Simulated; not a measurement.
# Phonon sideband, S = 10.6

A model of a colour centre with displaced harmonic modes; the modes are chosen for illustration and stand for no material. The left panel shows six vibrations and how strongly an electronic transition excites each, the right one the spectrum that follows, at 0 K, 4 K and 600 K. The transition without any vibration lies at 4.777 eV (dashed).

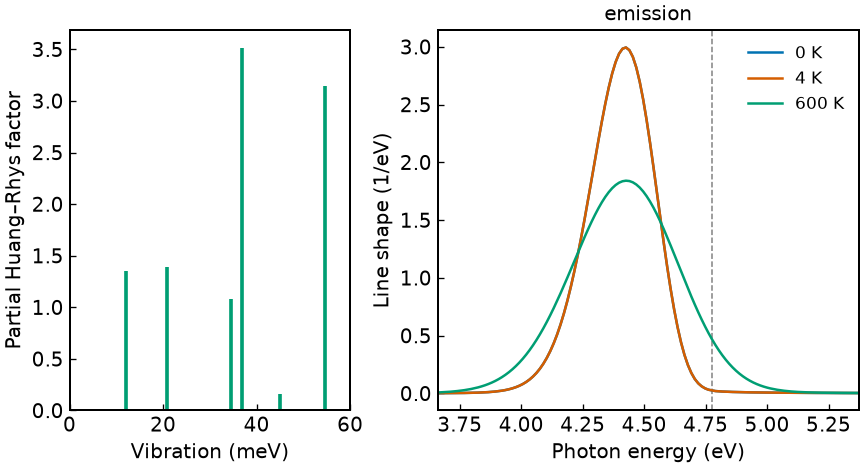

The Huang–Rhys factors add up to 10.63, the mean number of quanta that the transition leaves behind at low temperature. The mode at 54.6 meV carries the largest part of the relaxation energy, which is 0.39 eV in all. At absolute zero the zero-phonon line has a share exp(−10.63) = 2.4 × 10⁻⁵ of the line shape, before the factor of the photon energy that emission and absorption add, so the spectrum is all sideband. From 0 K to 600 K the emission's width at half height goes from 308 to 490 meV.

Unless a measurement is named, the values are calculated.

Run time: 0.37 s on 1 thread of Arm Neoverse N1, shared host (sum-sidebands (post-processing)).
